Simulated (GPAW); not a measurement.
# Dielectric function and optical constants of CrO2

Aim: the dielectric function of CrO2, and the optical constants that follow from it.

Program: GPAW 26.7.0. Level of theory: DFT, PBE, plane-wave PAW (GPAW data sets), scalar-relativistic, RPA, optical limit. Results are calculated unless marked as measured.

## (1) The starting structure

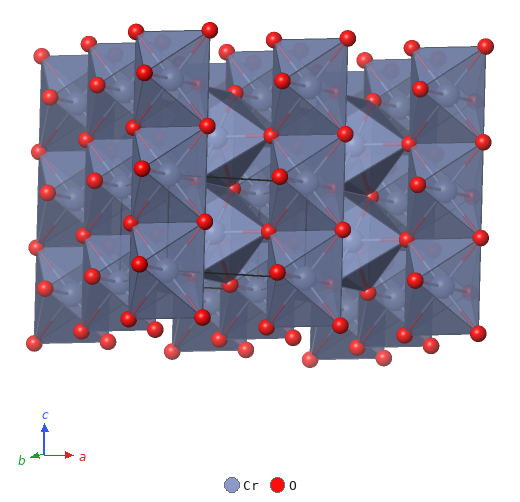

The starting structure, seen from a free direction (chromium light blue, oxygen red). 2×2×2 cells are drawn. Some periodic images of atoms are drawn too.

## (2) Ground state

First the ground state: is it a metal or has it a gap?

This step: DFT, PBE, plane-wave PAW (GPAW data sets), scalar-relativistic, ground state (GPAW 26.7.0).

File gs.py:

```python
from ase import Atoms
from ase.dft.bandgap import bandgap
from gpaw import GPAW, PW, FermiDirac

atoms = Atoms(['Cr', 'Cr', 'O', 'O', 'O', 'O'],
              cell=[[4.421000000000, 0.000000000000, 0.000000000000],
                    [0.000000000000, 4.421000000000, 0.000000000000],
                    [0.000000000000, 0.000000000000, 2.917000000000]],
              scaled_positions=[[0.500000000000, 0.500000000000, 0.500000000000],
                                [0.000000000000, 0.000000000000, 0.000000000000],
                                [0.801000000000, 0.199000000000, 0.500000000000],
                                [0.699000000000, 0.699000000000, 0.000000000000],
                                [0.199000000000, 0.801000000000, 0.500000000000],
                                [0.301000000000, 0.301000000000, 0.000000000000]],
              pbc=[True, True, True])
atoms.set_initial_magnetic_moments([3.0, 3.0, 0.0, 0.0, 0.0, 0.0])
atoms.calc = GPAW(mode=PW(500), xc='PBE', kpts={'size': (5, 5, 8), 'gamma': True},
                  occupations=FermiDirac(0.05), maxiter=150, txt='gs.txt')
print('energy (eV)', atoms.get_potential_energy())
print('Fermi level (eV)', atoms.calc.get_fermi_level())
print('valence electrons', atoms.calc.get_number_of_electrons())
print('gap (eV)', bandgap(atoms.calc, output=None)[0])
print('direct gap (eV)', bandgap(atoms.calc, direct=True, output=None)[0])
print('moments', atoms.get_magnetic_moments().round(3).tolist())
atoms.calc.write('gs.gpw')
```

Started as:

```
> OMP_NUM_THREADS=1 python gs.py
```

Numbers of over 12 decimals in the logs are rounded to 6 here.

What it wrote:

```text
__  _  _
 | _ |_)|_||  |
 |__||  | ||/\| - 26.7.0

Versions:
  Python: 3.12.14
  ASE:    3.29.0
  Numpy:  2.5.5
  Scipy:  1.18.1
  Libxc:  7.0.0

Input parameters:
  mode=PW(ecut=500.0),
  kpts=MonkhorstPack(size=(5, 5, 8), gamma=True),
  maxiter=150,
  occupations=Occupations(name='fermi-dirac', width=0.05, fixmagmom=False),
  xc=XC(name='PBE')

Diagonalizing LCAO Hamiltonian
Converting LCAO to pw mode
    .----------.
   /|          |
  / |          |
 *  | O Cr     |
 |  .-----O----.
 | /       O  /
 |/  O       /
 Cr---------*

Atoms  # Å, Bohr magnetons
|   | symbol |        x |        y |        z |    initial magnetic moments |
| 0 |     Cr | 2.210500 | 2.210500 | 1.458500 | ( 0.0000,  0.0000,  3.0000) |
| 1 |     Cr | 0.000000 | 0.000000 | 0.000000 | ( 0.0000,  0.0000,  3.0000) |
| 2 |      O | 3.541221 | 0.879779 | 1.458500 | ( 0.0000,  0.0000,  0.0000) |
| 3 |      O | 3.090279 | 3.090279 | 0.000000 | ( 0.0000,  0.0000,  0.0000) |
| 4 |      O | 0.879779 | 3.541221 | 1.458500 | ( 0.0000,  0.0000,  0.0000) |
| 5 |      O | 1.330721 | 1.330721 | 0.000000 | ( 0.0000,  0.0000,  0.0000) |

Unit cell  # Å
| periodic |        x |        y |        z |  lengths |    angles |
|      yes | 4.421000 | 0.000000 | 0.000000 | 4.421000 | 90.000000 |
|      yes | 0.000000 | 4.421000 | 0.000000 | 4.421000 | 90.000000 |
|      yes | 0.000000 | 0.000000 | 2.917000 | 2.917000 | 90.000000 |

Number of symmetries: 8
Symmetry operations  # r_c * U_cc + t_c -> r_c
|   | kind |            matrix            |
| 0 |  E   |  1, 0, 0,  0, 1, 0,  0, 0, 1 |
| 1 |  σ   |  1, 0, 0,  0, 1, 0,  0, 0,-1 |
| 2 |  σ   |  0, 1, 0,  1, 0, 0,  0, 0, 1 |
| 3 |  C2  |  0, 1, 0,  1, 0, 0,  0, 0,-1 |
| 4 |  σ   |  0,-1, 0, -1, 0, 0,  0, 0, 1 |
| 5 |  C2  |  0,-1, 0, -1, 0, 0,  0, 0,-1 |
| 6 |  C2  | -1, 0, 0,  0,-1, 0,  0, 0, 1 |
| 7 |  i   | -1, 0, 0,  0,-1, 0,  0, 0,-1 |

BZ-sampling:
  Number of BZ points: 200
  Number of IBZ points: 45

  Monkhorst-Pack size: [5, 5, 8]
  Monkhorst-Pack shift: [0.0, 0.0, 0.0625]

K-points  # in reciprocal-cell coordinates
|     |                                coordinates |     weight |
|   0 | (  0.00000000,   0.00000000,   0.00000000) | 0.00500000 |
|   1 | (  0.00000000,   0.00000000,   0.12500000) | 0.01000000 |
|   2 | (  0.00000000,   0.00000000,   0.25000000) | 0.01000000 |
|   3 | (  0.00000000,   0.00000000,   0.37500000) | 0.01000000 |
|   4 | (  0.00000000,   0.00000000,   0.50000000) | 0.00500000 |
|   5 | (  0.20000000,  -0.20000000,   0.00000000) | 0.01000000 |
|   6 | (  0.20000000,  -0.20000000,   0.12500000) | 0.02000000 |
|   7 | (  0.20000000,  -0.20000000,   0.25000000) | 0.02000000 |
|   8 | (  0.20000000,  -0.20000000,   0.37500000) | 0.02000000 |
|   9 | (  0.20000000,  -0.20000000,   0.50000000) | 0.01000000 |
| ... |                                            |            |
|  44 | (  0.40000000,   0.40000000,   0.50000000) | 0.01000000 |

Plane wave coefficients: 1462
Cutoff: 500.0 eV

Spin-components: 2 (collinear spins)
Bands:           30
Projectors:      32
Spin-degeneracy: 1
Datatype:        complex128

Parallelization:
  kpt:    1
  domain: 1
  band:   1

Density:
  Valence electrons: 36.0
  Components: 2
  Grid points: [24 24 16]
  Charge: 0.0  # |e|

Potential:
  Grid points: [24 24 16]

species:
  Cr:
    name:    Chromium
    id:
    Z:       24.0
    valence: 6
    core:    18
    charge:  0.0  # [|e|]
    compensation charges:
      type: gauss
      rc: 0.35  # [Å]
      lmax: 2
    cutoffs:
      filter: 2.14  # [Å]
      core: 3.04  # [Å]
    projectors
    | kind |    occ | energy [eV] | rcut [Å] |
    |   4s |  1.000 |      -4.007 |    1.164 |
    |   4p |  0.000 |      -0.989 |    1.217 |
    |   3d |  5.000 |      -2.913 |    1.111 |
    |    s |        |      23.205 |    1.164 |
    |    p |        |      26.223 |    1.217 |
    |    d |        |      24.299 |    1.111 |

    Using partial waves for Cr as LCAO basis

  O:
    name:    Oxygen
    id:
    Z:       8.0
    valence: 6
    core:    2
    charge:  0.0  # [|e|]
    compensation charges:
      type: gauss
      rc: 0.21  # [Å]
      lmax: 2
    cutoffs:
      filter: 1.17  # [Å]
      core: 0.83  # [Å]
    projectors
    | kind |    occ | energy [eV] | rcut [Å] |
    |   2s |  2.000 |     -23.961 |    0.688 |
    |   2p |  4.000 |      -9.029 |    0.598 |
    |    s |        |       3.251 |    0.688 |
    |    p |        |      18.182 |    0.598 |
    |    d |        |       0.000 |    0.619 |

    Using partial waves for O as LCAO basis

Reference energy: -65328.164104  # eV

eigensolver:
  PPCG
  Converge bands: occupied
  niter=2

density mixing:
  MSR1-Mixer
  Pratt-step length: 0.05
  Maximum mixing coefficient: 0.75
  Old densities: 10
  SVD Regularization: 0.005
  Good broyden scale: 1.0
  Trust region scale: 1.0
  Backstep threshold: 4.0
  History deletion threshold: 6.0
  Fourier metric: weight=20.0, sigma=0.015

occupation numbers:
  Fermi-Dirac:
    width: 0.0500  # eV

poisson solver:
  ecut: 4000.0  # eV

xc functional:
  name: PBE with 2 nearest neighbor stencil

convergence criteria:
- Maximum [total energy] change in last 3 cyles: 0.0005 eV / valence electron
- Maximum integral of absolute [dens]ity change: 0.0001 electrons / valence electron
- Maximum integral of absolute [eigenst]ate change: 4e-08 eV^2 / valence electron
maximum number of iterations: 150

SCF iterations
|iter     |      energy | eigst |  dens |  magmom |
|iter:   1||  -52.593988 | +0.00 |       |  +5.9664|
|iter:   2||  -50.755568 | -1.61 | -0.63 |  +5.8681|
|iter:   3||  -48.686676 | -1.07 | -0.70 |  +5.2096|
|iter:   4||  -48.588836 | -2.05 | -1.01 |  +4.9130|
|iter:   5||  -48.689968 | -2.01 | -1.17 |  +4.3242|
|iter:   6||  -48.720159 | -2.90 | -1.59 |  +4.0178|
|iter:   7||  -48.719168 | -3.60 | -2.20 |  +3.9983|
|iter:   8||  -48.719651c| -4.41 | -2.81 |  +3.9952|
|iter:   9||  -48.719740c| -4.98 | -3.17 |  +4.0004|
|iter:  10||  -48.719706c| -5.75 | -3.15 |  +4.0005|
|iter:  11||  -48.719697c| -6.27 | -3.61 |  +3.9998|
|iter:  12||  -48.719699c| -7.10 | -4.20c|  +4.0000|
|iter:  13||  -48.719699c| -7.58c| -4.44c|  +4.0000|

Converged in 13 steps
SCF loop duration: 72.727 s (5.594 s/step)
Energy contributions relative to reference atoms: (reference = -65328.164104)

Energy contributions:
  Kinetic:         -19.049239
  Coulomb:           2.703619
  Zero:              0.803806
  External:          0.000000
  Xc:              -33.171005
  Entropy:          -0.013761
  Spinorbit:         0.000000
  ----------------------------
  Free energy:     -48.726580
  Extrapolated:    -48.719699

dipole moment: (-11.076558, -11.076558, -23.727522)  # |e|*Ang

Total magnetic moment: (0.000000, 0.000000, 3.999992)

Local magnetic moments
|        x |        y |         z |
| 0.000000 | 0.000000 |  2.059624 |  # Cr   0
| 0.000000 | 0.000000 |  2.059627 |  # Cr   1
| 0.000000 | 0.000000 | -0.058674 |  # O    2
| 0.000000 | 0.000000 | -0.058672 |  # O    3
| 0.000000 | 0.000000 | -0.058674 |  # O    4
| 0.000000 | 0.000000 | -0.058672 |  # O    5

Fermi level: 6.499
Eigenvalues  # (at kpt = [0.000, 0.000, 0.000])
| band index |      eig [eV] | occ [0-1] |      eig [eV] | occ [0-1] |
|          0 |       -13.224 |     1.000 |       -13.273 |     1.000 |
|        ... |               |           |               |           |
|         11 |         3.158 |     1.000 |         3.157 |     1.000 |
|         12 |         4.840 |     1.000 |         4.917 |     1.000 |
|         13 |         4.986 |     1.000 |         5.224 |     1.000 |
|         14 |         5.196 |     1.000 |         5.224 |     1.000 |
|         15 |         5.306 |     1.000 |         5.657 |     1.000 |
|         16 |         5.308 |     1.000 |         7.387 |     0.000 |
|         17 |         5.309 |     1.000 |         7.455 |     0.000 |
|         18 |         5.409 |     1.000 |         7.705 |     0.000 |
|         19 |         5.409 |     1.000 |         7.705 |     0.000 |
|         20 |         5.957 |     1.000 |         7.743 |     0.000 |
|         21 |         7.591 |     0.000 |         9.087 |     0.000 |
|         22 |         7.656 |     0.000 |         9.433 |     0.000 |
|         23 |        10.192 |     0.000 |        11.166 |     0.000 |
|         24 |        10.193 |     0.000 |        11.166 |     0.000 |
|         25 |        11.258 |     0.000 |        12.440 |     0.000 |
|        ... |               |           |               |           |
|         29 |        15.047 |     0.000 |        17.190 |     0.000 |

No gap
No difference between direct/indirect transitions

--- standard output ---
energy (eV) -48.719699
Fermi level (eV) 6.498510
valence electrons 36.0
gap (eV) 0.0
direct gap (eV) 0.0
moments [2.06, 2.06, -0.059, -0.059, -0.059, -0.059]
```

Run time: 76 s. Hardware: 1 thread of Arm Neoverse V2, shared host; peak memory 0.23 GiB.

Read-outs, printed or worked out from the files:

* energy: -48.72 eV
* Fermi energy: 6.499 eV
* electrons: 36
* site moments: 2.06, 2.06, -0.059, -0.059, -0.059, -0.059 μB

There are states at the Fermi level within the smearing, so the occupations stay smeared and the carriers get a Drude term.

## (3) Bands for the response

At the fixed density, many empty bands are solved on the mesh of the response, since the spectrum sums over them.

This step: DFT, PBE, plane-wave PAW (GPAW data sets), scalar-relativistic, bands at fixed density (GPAW 26.7.0).

File nscf.py:

```python
from ase.dft.bandgap import bandgap
from gpaw import GPAW, FermiDirac

calc = GPAW('gs.gpw').fixed_density(kpts={'size': (8, 8, 12), 'gamma': True}, nbands=45, convergence={'bands': 39},
                                    occupations=FermiDirac(0.05), txt='nscf.txt')
print('gap (eV)', bandgap(calc, output=None)[0])
print('direct gap (eV)', bandgap(calc, direct=True, output=None)[0])
print('top band over the Fermi level (eV)', min(calc.get_eigenvalues(kpt=k)[38] for k in range(len(calc.get_ibz_k_points()))) - calc.get_fermi_level())
calc.write('full.gpw', mode='all')
```

Started as:

```
> OMP_NUM_THREADS=1 python nscf.py
```

What it wrote:

```text
Diagonalizing LCAO Hamiltonian
Converting LCAO to pw mode
convergence criteria:
- Maximum integral of absolute [eigenst]ate change: 4e-08 eV^2 / valence electron
maximum number of iterations: 150

SCF iterations
|iter     |      energy | eigst |  dens |  magmom |
|iter:   1||             | +2.58 |       |  +4.0000|
|iter:   2||             | +1.57 |       |  +4.0000|
|iter:   3||             | +1.45 |       |  +4.0000|
|iter:   4||             | +0.92 |       |  +4.0000|
|iter:   5||             | +0.26 |       |  +4.0000|
|iter:   6||             | -0.46 |       |  +4.0000|
|iter:   7||             | -0.59 |       |  +4.0000|
|iter:   8||             | -0.86 |       |  +4.0000|
|iter:   9||             | -1.37 |       |  +4.0000|
|iter:  10||             | -1.69 |       |  +4.0000|
|iter:  11||             | -1.87 |       |  +4.0000|
|iter:  12||             | -2.16 |       |  +4.0000|
|iter:  13||             | -2.36 |       |  +4.0000|
|iter:  14||             | -2.88 |       |  +4.0000|
|iter:  15||             | -3.44 |       |  +4.0000|
|iter:  16||             | -4.04 |       |  +4.0000|
[...]
|iter:  30||             | -5.78 |       |  +4.0000|
|iter:  31||             | -5.97 |       |  +4.0000|
|iter:  32||             | -6.18 |       |  +4.0000|
|iter:  33||             | -6.35 |       |  +4.0000|
|iter:  34||             | -6.57 |       |  +4.0000|
|iter:  35||             | -6.80 |       |  +4.0000|
|iter:  36||             | -6.94 |       |  +4.0000|
|iter:  37||             | -7.17 |       |  +4.0000|
|iter:  38||             | -7.43c|       |  +4.0000|
SCF steps: 38
  __  _  _
 | _ |_)|_||  |
 |__||  | ||/\| - 26.7.0

Versions:
  Python: 3.12.14
  ASE:    3.29.0
  Numpy:  2.5.5
  Scipy:  1.18.1
  Libxc:  7.0.0

Input parameters:
  mode=PW(ecut=500.0),
  convergence={'bands': 39},
  gpts=array([24, 24, 16]),
  kpts=MonkhorstPack(size=(8, 8, 12), gamma=True),
  maxiter=150,
  nbands=45,
  occupations=Occupations(name='fermi-dirac', width=0.05, fixmagmom=False),
  parallel={},
  xc=XC(name='PBE')

--- standard output ---
gap (eV) 0.0
direct gap (eV) 0.0
top band over the Fermi level (eV) 15.855890
```

Run time: 11 min. Hardware: 1 thread; peak memory 0.55 GiB.

(Continued in part 2 of 2.)

[Machine, clock and banner lines and Python warnings are left out of the logs.]

[Logs are printed without paths, hosts, clocks, repeated set-up lines and the standing remarks that a program may print on its own settings, such as how far it seeks lower states.]

[Hosts, paths, dates, database ids (printed as entryN), source tags and the programs' standing remarks are cut or masked in the printed files.]
